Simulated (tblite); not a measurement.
**Geometry relaxation of C$_{3}$H$_{9}$BrSi (charge −1)**

C$_{3}$H$_{9}$BrSi, charge −1, multiplicity 2, computed with GFN2-xTB geometry optimisation, gas phase (tblite 0.8.0).

The run did not end well.

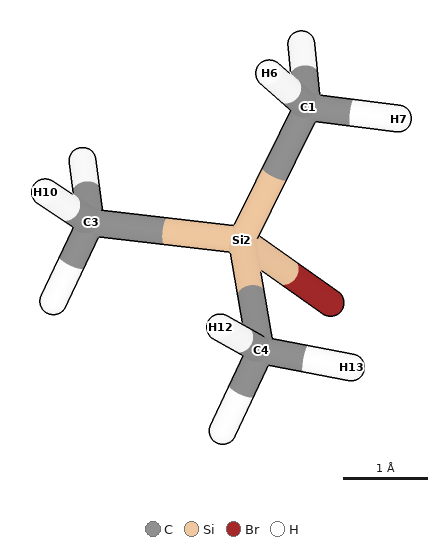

Figure 1. The starting structure (stick view, seen at a tilt; atoms are numbered from 1 in the order of the input).

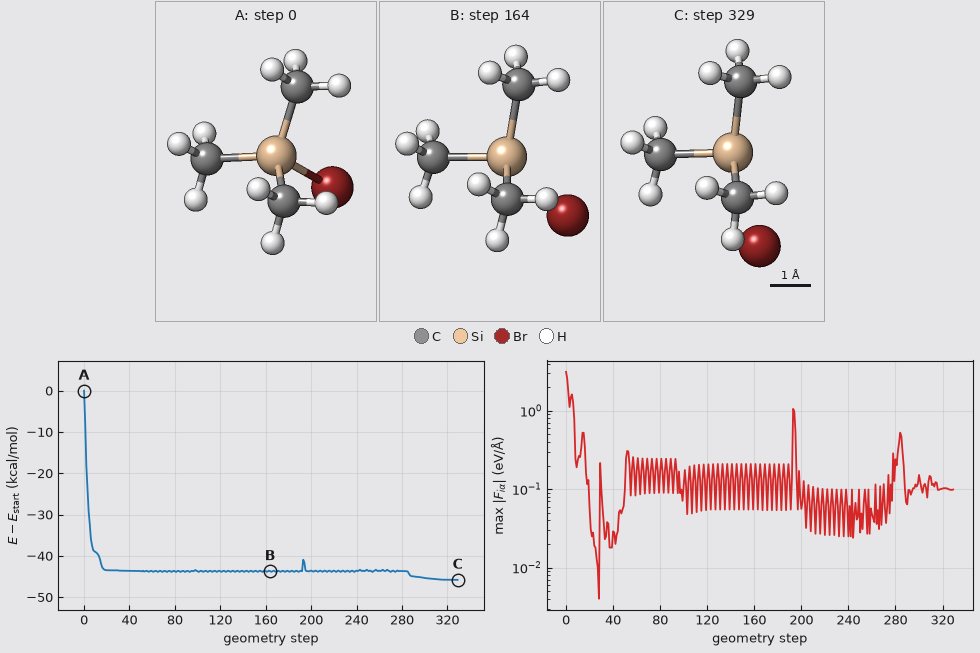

Figure 2. Frames of the relaxation (ball-and-stick view, seen at a tilt) above the curves, on which the letters mark them (steps are counted from 0).

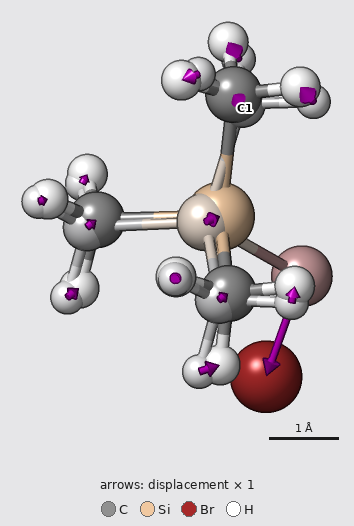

Figure 3. Start (faint) and end (solid) with the displacements as pink arrows, at true length (ball-and-stick view, seen at a tilt). The two geometries are laid on each other by the best rigid fit. The relaxation stopped without meeting its thresholds, so the last structure isn't shown to be converged. The largest move after the best rigid fit is that of Br5, 1.61 Å. Largest moves by element: Br 1.61 Å, H 0.44 Å, Si 0.27 Å, C 0.27 Å. Among the contacts that change: Si2–Br5 2.292 → 3.071 Å, C1–Si2 1.842 → 1.938 Å, Si2–C4 1.860 → 1.916 Å, C1–H7 1.115 → 1.089 Å. Bonds break: Si2–Br5 (2.29 → 3.07 Å). Among the angles that change: C1–Si2–C4 112.7° → 103.2°, C1–Si2–C3 112.3° → 104.1°, Si2–C3–H10 107.8° → 112.2°. Over 329 geometry steps the energy falls by 45.8 kcal/mol. Largest force component: 3.1 eV/Å at the start, 0.099 eV/Å at the end. (Atoms are counted from 1 in the order of the input.)

The input that produced these results follows, with the program's output.

## The input
```
{"job": {"kind": "relax", "xc": "GFN2-xTB", "basis": "xTB"}, "charge": -1, "multiplicity": 2}
C     -0.442400     1.644500    -0.550700
Si     0.088000     0.114000     0.325800
C      1.633600    -0.653700    -0.441200
C     -1.288100    -1.125100     0.503700
Br     0.681300     0.723400     2.454500
H     -0.769800     1.407600    -1.587400
H     -1.319000     2.114500    -0.046000
H      0.361800     2.404700    -0.581600
H      1.969000    -1.535500     0.114900
H      1.380800    -0.962400    -1.471800
H      2.435400     0.076300    -0.485600
H     -1.635200    -1.480200    -0.469800
H     -2.156400    -0.699700     1.071000
H     -0.942700    -2.025600     1.078800
```

The first line tells a small driver script what to run in tblite; the rest is the geometry in Å.

Run as:
```bash
OMP_NUM_THREADS=1 python <driver script> task.json out
```

## Log
```
step      E/eV     max force
  0    -460.75803    3.384
  1    -461.09877    2.783
  2    -461.54497    1.815
  3    -461.78783    1.204
  4    -462.01983    1.686
  5    -462.15570    1.809
  6    -462.31174    1.430
  7    -462.38230    0.864
  8    -462.42938    0.292
  9    -462.44391    0.236
 10    -462.45055    0.253
 11    -462.46031    0.286
 12    -462.47245    0.294
 13    -462.49250    0.436
 14    -462.52647    0.666
 15    -462.57646    0.714
 16    -462.61224    0.492
 17    -462.62874    0.172
 18    -462.63755    0.146
 19    -462.64115    0.169
 20    -462.64289    0.084
 21    -462.64344    0.037
 22    -462.64372    0.035
 23    -462.64389    0.035
 24    -462.64399    0.022
 25    -462.64406    0.018
 26    -462.64414    0.018
 27    -462.64419    0.016
 28    -462.64421    0.005
 29    -462.64312    0.229
 30    -462.64606    0.105
 31    -462.64729    0.082
 32    -462.64757    0.053
 33    -462.64774    0.030
 34    -462.64783    0.031
 35    -462.64803    0.053
 36    -462.64819    0.050
 37    -462.64830    0.022
 38    -462.64835    0.021
 39    -462.64841    0.025
 40    -462.64849    0.039
 41    -462.64858    0.038
 42    -462.64867    0.025
 43    -462.64877    0.032
 44    -462.64895    0.041
 45    -462.64922    0.071
 46    -462.64956    0.075
 47    -462.64984    0.059
 48    -462.65007    0.066
 49    -462.65042    0.072
 50    -462.65132    0.134
 51    -462.65539    0.352
 52    -462.64872    0.436
 53    -462.65659    0.429
 54    -462.65224    0.284
 55    -462.64885    0.115
 56    -462.65299    0.248
 57    -462.65899    0.360
 58    -462.65311    0.243
 59    -462.64887    0.114
 60    -462.65338    0.237
 61    -462.65986    0.349
 62    -462.65340    0.237
 63    -462.64881    0.117
 64    -462.65353    0.235
 65    -462.66027    0.344
 66    -462.65353    0.236
 67    -462.64876    0.119
 68    -462.65359    0.235
 69    -462.66048    0.342
 70    -462.65359    0.236
 71    -462.64872    0.121
 72    -462.65362    0.236
 73    -462.66060    0.341
 74    -462.65362    0.236
 75    -462.64870    0.122
 76    -462.65364    0.236
 77    -462.66065    0.341
 78    -462.65364    0.236
 79    -462.64869    0.122
 80    -462.65365    0.236
 81    -462.66069    0.341
 82    -462.65365    0.236
 83    -462.64869    0.122
 84    -462.65365    0.236
 85    -462.66070    0.341
 86    -462.65365    0.236
 87    -462.64870    0.122
 88    -462.65366    0.236
 89    -462.66071    0.341
 90    -462.65366    0.236
 91    -462.64870    0.122
 92    -462.65366    0.235
 93    -462.66072    0.340
 94    -462.65366    0.235
 95    -462.64871    0.122
 96    -462.65366    0.235
 97    -462.64871    0.122
 98    -462.64058    0.104
 99    -462.64906    0.097
100    -462.65327    0.155
101    -462.66038    0.245
102    -462.65328    0.158
103    -462.64816    0.063
104    -462.65323    0.169
105    -462.66012    0.273
106    -462.65321    0.172
107    -462.64814    0.065
108    -462.65318    0.176
109    -462.65998    0.283
110    -462.65316    0.178
111    -462.64811    0.068
112    -462.65314    0.181
113    -462.65989    0.287
114    -462.65313    0.183
115    -462.64808    0.071
116    -462.65311    0.184
117    -462.65984    0.290
118    -462.65310    0.185
119    -462.64806    0.072
120    -462.65309    0.185
121    -462.65981    0.292
122    -462.65309    0.186
123    -462.64805    0.073
124    -462.65308    0.187
125    -462.65978    0.293
126    -462.65308    0.188
127    -462.64804    0.074
128    -462.65307    0.188
129    -462.65977    0.294
130    -462.65307    0.188
131    -462.64804    0.074
132    -462.65307    0.188
133    -462.65976    0.294
134    -462.65307    0.188
135    -462.64803    0.074
136    -462.65307    0.188
137    -462.65976    0.294
138    -462.65307    0.188
139    -462.64804    0.074
140    -462.65306    0.188
141    -462.65975    0.294
142    -462.65307    0.188
143    -462.64804    0.075
144    -462.65307    0.188
145    -462.65975    0.294
146    -462.65307    0.188
147    -462.64804    0.075
148    -462.65307    0.188
149    -462.65975    0.294
150    -462.65307    0.188
151    -462.64804    0.074
152    -462.65307    0.188
153    -462.65975    0.294
154    -462.65307    0.188
155    -462.64804    0.074
156    -462.65307    0.188
157    -462.65975    0.294
158    -462.65307    0.188
159    -462.64805    0.074
160    -462.65307    0.188
161    -462.65976    0.294
162    -462.65307    0.188
163    -462.64805    0.074
164    -462.65308    0.188
165    -462.65976    0.294
166    -462.65308    0.188
167    -462.64806    0.073
168    -462.65308    0.187
169    -462.65976    0.294
170    -462.65308    0.187
171    -462.64806    0.073
172    -462.65308    0.187
173    -462.65976    0.294
174    -462.65308    0.187
175    -462.64806    0.073
176    -462.65308    0.187
177    -462.65976    0.294
178    -462.65308    0.187
179    -462.64806    0.073
180    -462.65308    0.187
181    -462.65976    0.294
182    -462.65308    0.187
183    -462.64807    0.073
184    -462.65309    0.188
185    -462.65977    0.294
186    -462.65309    0.188
187    -462.64807    0.073
188    -462.65309    0.188
189    -462.65977    0.294
190    -462.65310    0.188
191    -462.64807    0.074
192    -462.65308    0.188
193    -462.53250    1.156
194    -462.55883    1.104
195    -462.64179    0.588
196    -462.65310    0.146
197    -462.65177    0.065
198    -462.65580    0.205
199    -462.65164    0.088
200    -462.64630    0.058
201    -462.65189    0.078
202    -462.65795    0.145
203    -462.65188    0.081
204    -462.64649    0.037
205    -462.65203    0.076
206    -462.65883    0.128
207    -462.65203    0.076
208    -462.64655    0.035
209    -462.65214    0.073
210    -462.65944    0.121
211    -462.65214    0.073
212    -462.64658    0.033
213    -462.65222    0.071
214    -462.65987    0.116
215    -462.65222    0.071
216    -462.64660    0.032
217    -462.65228    0.070
218    -462.66018    0.113
219    -462.65228    0.070
220    -462.64661    0.031
221    -462.65232    0.070
222    -462.66039    0.112
223    -462.65232    0.070
224    -462.64662    0.031
225    -462.65235    0.070
226    -462.66053    0.112
227    -462.65235    0.070
228    -462.64662    0.031
229    -462.65237    0.070
230    -462.66062    0.111
231    -462.65237    0.069
232    -462.64663    0.031
233    -462.65238    0.068
234    -462.66067    0.111
235    -462.65238    0.068
236    -462.64663    0.031
237    -462.65238    0.068
238    -462.66068    0.111
239    -462.65238    0.068
240    -462.64663    0.031
241    -462.65238    0.068
242    -462.64663    0.031
243    -462.63776    0.107
244    -462.64667    0.030
245    -462.65246    0.054
246    -462.64662    0.078
247    -462.65246    0.054
248    -462.64670    0.052
249    -462.63792    0.109
250    -462.64672    0.034
251    -462.65247    0.057
252    -462.64658    0.040
253    -462.65241    0.072
254    -462.66082    0.109
255    -462.65242    0.069
256    -462.64664    0.032
257    -462.63775    0.107
258    -462.64666    0.031
259    -462.65246    0.065
260    -462.64660    0.059
261    -462.65244    0.062
262    -462.64668    0.046
263    -462.63786    0.117
264    -462.64671    0.040
265    -462.65248    0.063
266    -462.64671    0.033
267    -462.63787    0.111
268    -462.64672    0.036
269    -462.65246    0.069
270    -462.66065    0.122
271    -462.65247    0.065
272    -462.64669    0.047
273    -462.65244    0.066
274    -462.65998    0.168
275    -462.65248    0.058
276    -462.64570    0.130
277    -462.65234    0.080
278    -462.65158    0.314
279    -462.65101    0.140
280    -462.65126    0.264
281    -462.65107    0.221
282    -462.65169    0.329
283    -462.65238    0.422
284    -462.65313    0.570
285    -462.65585    0.512
286    -462.67574    0.312
287    -462.69508    0.235
288    -462.70418    0.137
289    -462.70644    0.084
290    -462.70694    0.080
291    -462.70945    0.134
292    -462.71054    0.126
293    -462.71193    0.102
294    -462.71316    0.095
295    -462.71465    0.107
296    -462.71601    0.116
297    -462.71759    0.126
298    -462.71957    0.138
299    -462.72196    0.143
300    -462.72434    0.174
301    -462.72627    0.155
302    -462.72766    0.138
303    -462.72865    0.110
304    -462.72953    0.111
305    -462.73044    0.121
306    -462.73150    0.118
307    -462.73275    0.106
308    -462.73406    0.132
309    -462.73526    0.158
310    -462.73629    0.158
311    -462.73732    0.136
312    -462.73857    0.134
313    -462.73994    0.118
314    -462.74107    0.131
315    -462.74180    0.136
316    -462.74224    0.117
317    -462.74250    0.110
318    -462.74263    0.111
319    -462.74269    0.112
320    -462.74274    0.113
321    -462.74279    0.114
322    -462.74285    0.114
323    -462.74291    0.114
324    -462.74299    0.113
325    -462.74309    0.111
326    -462.74322    0.109
327    -462.74335    0.109
328    -462.74347    0.108
329    -462.74364    0.109
```

## Trajectory as extended XYZ (Å, eV, eV/Å), 7 of the 330 frames kept, from step=0 to step=329
```
14
Properties=species:S:1:pos:R:3:forces:R:3 step=0 energy=-460.75803
C    -0.4424    1.6445   -0.5507   -0.9010   1.4440  -0.8940
Si    0.0880    0.1140    0.3258   -0.0960  -1.2830  -2.2680
C     1.6336   -0.6537   -0.4412   -0.1160  -0.3590  -0.5430
C    -1.2881   -1.1251    0.5037   -0.9340  -1.0520   0.8370
Br    0.6813    0.7234    2.4545    0.8910   0.8740   3.1450
H    -0.7698    1.4076   -1.5874    0.2460   0.6380   0.5190
H    -1.3190    2.1145   -0.0460    0.6140  -0.2110  -0.3310
H     0.3618    2.4047   -0.5816   -0.4910  -0.3640  -0.1160
H     1.9690   -1.5355    0.1149    0.0330   0.2610  -0.1670
H     1.3808   -0.9624   -1.4718    0.6030  -0.0360   0.4280
H     2.4354    0.0763   -0.4856    0.1560  -0.1280  -0.0090
H    -1.6352   -1.4802   -0.4698   -0.2710  -0.0860   0.3570
H    -2.1564   -0.6997    1.0710    0.6070  -0.4270  -0.5130
H    -0.9427   -2.0256    1.0788   -0.3410   0.7310  -0.4440
14
Properties=species:S:1:pos:R:3:forces:R:3 step=55 energy=-462.64885
C    -0.5158    1.5680   -0.7688    0.0030  -0.0460   0.0280
Si    0.0769    0.2131    0.4694    0.0180   0.0100  -0.0690
C     1.6010   -0.6067   -0.3720   -0.0550   0.0520   0.0270
C    -1.2966   -1.1328    0.4363    0.0780   0.0830   0.0140
Br    1.0264    0.9664    3.5427    0.0080  -0.0200  -0.0070
H    -0.7084    1.1544   -1.7609    0.0240   0.0110   0.0080
H    -1.4348    2.0378   -0.4266    0.0290  -0.0110   0.0070
H     0.2319    2.3506   -0.8720   -0.0260  -0.0230  -0.0140
H     1.9698   -1.4429    0.2144    0.0030   0.0180   0.0310
H     1.3540   -0.9863   -1.3651    0.0020   0.0140  -0.0200
H     2.4165    0.1043   -0.4793   -0.0210  -0.0290   0.0030
H    -1.4797   -1.4955   -0.5756   -0.0200  -0.0190  -0.0200
H    -2.2307   -0.7430    0.8280   -0.0400  -0.0030  -0.0030
H    -1.0141   -1.9818    1.0497   -0.0020  -0.0390   0.0160
14
Properties=species:S:1:pos:R:3:forces:R:3 step=110 energy=-462.65316
C    -0.5234    1.5652   -0.7935    0.0310  -0.0590   0.0540
Si    0.0601    0.2402    0.4842    0.0200   0.0090  -0.1180
C     1.5932   -0.5802   -0.3411   -0.0750   0.0650   0.0390
C    -1.2991   -1.1204    0.4460    0.1220   0.1270   0.0280
Br    1.0904    0.8254    3.4950    0.0340  -0.0250   0.0470
H    -0.7034    1.1237   -1.7740    0.0260   0.0050  -0.0480
H    -1.4469    2.0418   -0.4774    0.0020   0.0120   0.0270
H     0.2265    2.3444   -0.9070   -0.0390  -0.0250  -0.0230
H     1.9652   -1.4123    0.2486    0.0070   0.0280   0.0530
H     1.3429   -0.9681   -1.3296    0.0170   0.0130  -0.0460
H     2.4054    0.1339   -0.4558   -0.0250  -0.0420   0.0050
H    -1.4598   -1.4887   -0.5661   -0.0440  -0.0450  -0.0490
H    -2.2415   -0.7389    0.8227   -0.0760   0.0010  -0.0010
H    -1.0133   -1.9604    1.0683    0.0010  -0.0640   0.0310
14
Properties=species:S:1:pos:R:3:forces:R:3 step=164 energy=-462.65308
C    -0.5235    1.5653   -0.7939    0.0290  -0.0610   0.0560
Si    0.0595    0.2403    0.4845    0.0250   0.0070  -0.1220
C     1.5933   -0.5801   -0.3407   -0.0800   0.0700   0.0400
C    -1.2996   -1.1207    0.4458    0.1290   0.1340   0.0290
Br    1.0920    0.8255    3.4971    0.0320  -0.0250   0.0440
H    -0.7035    1.1232   -1.7741    0.0290   0.0040  -0.0480
H    -1.4474    2.0422   -0.4790    0.0050   0.0120   0.0310
H     0.2266    2.3444   -0.9076   -0.0410  -0.0260  -0.0230
H     1.9657   -1.4125    0.2484    0.0060   0.0310   0.0560
H     1.3427   -0.9682   -1.3291    0.0180   0.0150  -0.0470
H     2.4053    0.1344   -0.4556   -0.0280  -0.0460   0.0050
H    -1.4598   -1.4885   -0.5664   -0.0460  -0.0460  -0.0490
H    -2.2418   -0.7391    0.8227   -0.0780   0.0000  -0.0010
H    -1.0134   -1.9606    1.0681    0.0010  -0.0660   0.0310
14
Properties=species:S:1:pos:R:3:forces:R:3 step=219 energy=-462.65228
C    -0.5196    1.5642   -0.7827    0.0210  -0.0400   0.0100
Si    0.0678    0.2301    0.4788   -0.0100   0.0220  -0.0600
C     1.5939   -0.5888   -0.3518   -0.0170   0.0270   0.0150
C    -1.2961   -1.1234    0.4429    0.0310   0.0620   0.0090
Br    1.0655    0.8781    3.5071    0.0280  -0.0200   0.0390
H    -0.7033    1.1339   -1.7683    0.0140   0.0020  -0.0250
H    -1.4405    2.0386   -0.4565   -0.0070   0.0080   0.0200
H     0.2284    2.3448   -0.8944   -0.0170  -0.0080  -0.0120
H     1.9661   -1.4218    0.2375   -0.0040   0.0240   0.0280
H     1.3448   -0.9726   -1.3429    0.0160   0.0050  -0.0240
H     2.4082    0.1226   -0.4644   -0.0170  -0.0230   0.0030
H    -1.4668   -1.4902   -0.5702   -0.0220  -0.0210  -0.0090
H    -2.2383   -0.7406    0.8242   -0.0150  -0.0070  -0.0100
H    -1.0137   -1.9694    1.0608    0.0010  -0.0300   0.0160
14
Properties=species:S:1:pos:R:3:forces:R:3 step=274 energy=-462.65998
C    -0.5327    1.5661   -0.8155    0.0360  -0.1070   0.0330
Si    0.0455    0.2617    0.4899    0.0350   0.0310  -0.1390
C     1.5886   -0.5596   -0.3176   -0.0580   0.0610   0.0430
C    -1.3016   -1.1102    0.4550    0.0700   0.1520   0.0170
Br    1.1481    0.7008    3.4652    0.0390  -0.0390   0.0500
H    -0.7028    1.1051   -1.7891    0.0280   0.0080  -0.0440
H    -1.4591    2.0489   -0.5202   -0.0160   0.0150   0.0470
H     0.2179    2.3425   -0.9381   -0.0220  -0.0090  -0.0220
H     1.9631   -1.3861    0.2806   -0.0150   0.0640   0.0380
H     1.3438   -0.9576   -1.3046    0.0270   0.0230  -0.0230
H     2.3993    0.1574   -0.4353   -0.0520  -0.0640   0.0070
H    -1.4476   -1.4880   -0.5566   -0.0460  -0.0460  -0.0210
H    -2.2534   -0.7343    0.8189   -0.0250  -0.0210  -0.0200
H    -1.0127   -1.9411    1.0875   -0.0020  -0.0680   0.0340
14
Properties=species:S:1:pos:R:3:forces:R:3 step=329 energy=-462.74364
C    -0.5881    1.5226   -0.9614   -0.0260   0.0000   0.0110
Si    0.0653    0.3808    0.4612   -0.0130  -0.0170   0.0610
C     1.6432   -0.4157   -0.2686    0.0160   0.0050  -0.0010
C    -1.2765   -0.9822    0.5794   -0.0310  -0.0360   0.0050
Br    1.0869   -0.2639    3.2847   -0.0440   0.0120  -0.0990
H    -0.7270    0.9666   -1.8919   -0.0150   0.0160   0.0540
H    -1.5466    1.9618   -0.6895    0.0350  -0.0140  -0.0580
H     0.0972    2.3404   -1.1718    0.0010  -0.0110   0.0160
H     2.0310   -1.1701    0.4075    0.0150  -0.0180  -0.0450
H     1.4578   -0.8834   -1.2389   -0.0140  -0.0120   0.0510
H     2.4220    0.3288   -0.4074    0.0400   0.0140  -0.0120
H    -1.4067   -1.5114   -0.3694    0.0290   0.0500   0.0460
H    -2.2381   -0.5501    0.8499    0.0100  -0.0310  -0.0050
H    -1.0241   -1.7187    1.3364   -0.0030   0.0430  -0.0240
```

## What the run reported

```tsv
quantity	value
outcome	not converged
total energy	−462.7436 eV
hardware	1 CPU thread, shared host
peak memory	0.31 GiB
```

## Diagnosis

The run did not converge. At least one of its steps failed, so the values that rest on that step are not results. The bonding changed during the run.

Cost: the GFN2-xTB geometry optimisation behind this (14 atoms in its input) lasted 0.15 s of wall time on one thread of Arm Neoverse V2. The machine was shared, so the time is rough.
